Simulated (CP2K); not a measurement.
# C 1s spectrum of chloromethane

Chloromethane (CH₃Cl) as a free molecule: its C 1s excitations, computed by linear-response time-dependent DFT in CP2K (PBE with 45 % exact exchange, aug-pc-2 basis) at a relaxed geometry; the core level is corrected by the GW2X method. Each line is drawn as a Gaussian of 0.6 eV full width. The dashed line marks the ionisation threshold.

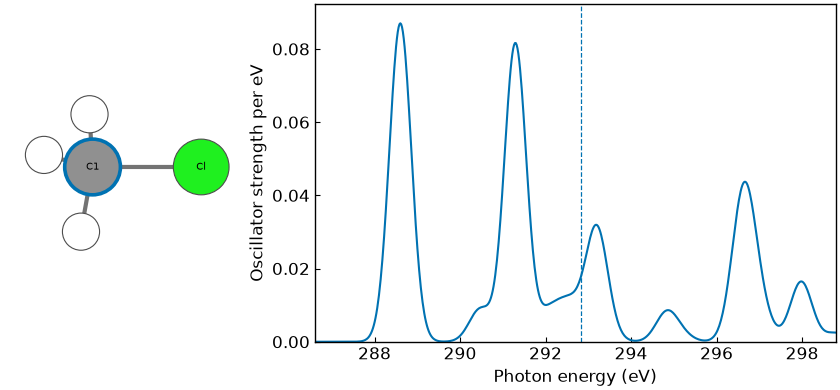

The first maximum lies at 288.6 eV, 4.2 eV below the threshold at 292.8 eV. C 1s lines computed in this way lie anywhere from about right to 2.5 eV too high, depending on the molecule; vibrations are left out. Above the threshold the continuum is cut into single lines by the finite basis, so their positions mean little.

Cost of the run (CP2K, core-level spectrum, PBEh(45%), all-electron, CH3Cl, 5 atoms, basis aug-pc-2): 35 s of wall time on 2 threads of Arm Neoverse N1, shared host.
